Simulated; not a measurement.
# Ligand exchange: CH4 + Ge(NH2)2 → CH5N + GeH(NH2)

Species: CH4 (methane) `C`, singlet; Ge(NH2)2, singlet; CH5N (methylamine) `CN`, singlet; GeH(NH2), singlet. The partners trade H for NH2: C–H and Ge–NH2 bonds give way to C–NH2 and Ge–H.

Shapes, held fixed at every level: PBE0-D4/def2-TZVP. Flexible molecules stand in one conformer, not always the lowest. Programs: an electronic-structure code. The zero-point and thermal change to 298 K, harmonic and unscaled (PBE0-D4/def2-TZVP), is -0.2 kJ/mol.

```json
{"level": "SPW92/def2-TZVPP", "kind": "LDA", "ΔH(298 K) (kJ/mol)": "+147.3", "less CCSD(T)/def2-TZVPP": "-2.0", "core time (sum over the molecules)": "4.5 s"}
{"level": "r2SCAN-D4/def2-TZVPP", "kind": "meta-GGA", "ΔH(298 K) (kJ/mol)": "+155.7", "less CCSD(T)/def2-TZVPP": "+6.4", "core time (sum over the molecules)": "17 s"}
{"level": "B3LYP-D4/def2-TZVPP", "kind": "global hybrid", "ΔH(298 K) (kJ/mol)": "+149.8", "less CCSD(T)/def2-TZVPP": "+0.5", "core time (sum over the molecules)": "12 s"}
{"level": "r2SCAN0-D4/def2-TZVPP", "kind": "global hybrid", "ΔH(298 K) (kJ/mol)": "+153.4", "less CCSD(T)/def2-TZVPP": "+4.1", "core time (sum over the molecules)": "16 s"}
{"level": "wB97M-V/def2-TZVPP", "kind": "range-separated hybrid", "ΔH(298 K) (kJ/mol)": "+149.9", "less CCSD(T)/def2-TZVPP": "+0.6", "core time (sum over the molecules)": "34 s"}
{"level": "CCSD/def2-SVP", "kind": "coupled cluster or CI", "ΔH(298 K) (kJ/mol)": "+130.6", "less CCSD(T)/def2-TZVPP": "-18.7", "core time (sum over the molecules)": "–"}
{"level": "CCSD/def2-TZVPP", "kind": "coupled cluster or CI", "ΔH(298 K) (kJ/mol)": "+147.7", "less CCSD(T)/def2-TZVPP": "-1.6", "core time (sum over the molecules)": "–"}
{"level": "CCSD(T)/def2-TZVPP", "kind": "coupled cluster or CI", "ΔH(298 K) (kJ/mol)": "+149.3", "less CCSD(T)/def2-TZVPP": "0.0", "core time (sum over the molecules)": "1.8 min"}
```

The highest level, CCSD(T)/def2-TZVPP, gives ΔH(298 K) = +149.3 kJ/mol; the levels span +130.6 to +155.7. The column of differences is taken from that level and isn't an error. No measured value is set beside it here. Relativity is left out for Ge unless named. Correlated rows may include outer-core shells of Ge, which these sets cover unevenly. Core time is wall time times threads, on shared x86 and Arm servers, and rough.

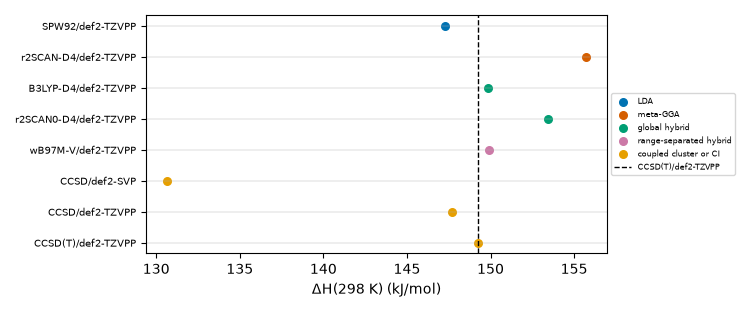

The values of the table, level by level.

Run times: 32 timed runs behind this (inputs of 5 to 7 atoms) needed 0.2 to 70 s of wall time each (median 1.8 s), on 2 threads (processor not recorded). Among them: CCSD(T)/def2-SVP single point (4 runs), 0.2 to 2.7 s each; B3LYP-D4/def2-TZVPP single point (4 runs), 0.4 to 2.9 s each; r2SCAN0-D4/def2-TZVPP single point (4 runs), 0.5 to 3.9 s each; wB97M-V/def2-TZVPP single point (4 runs), 0.9 to 8.5 s each; CCSD(T)/def2-TZVPP single point (4 runs), 0.55 to 39 s each; PBE0-D4/def2-TZVP vibrational analysis (4 runs), 1.7 to 70 s each. The times give a sense of scale, and aren't a controlled comparison. The program was a development build.
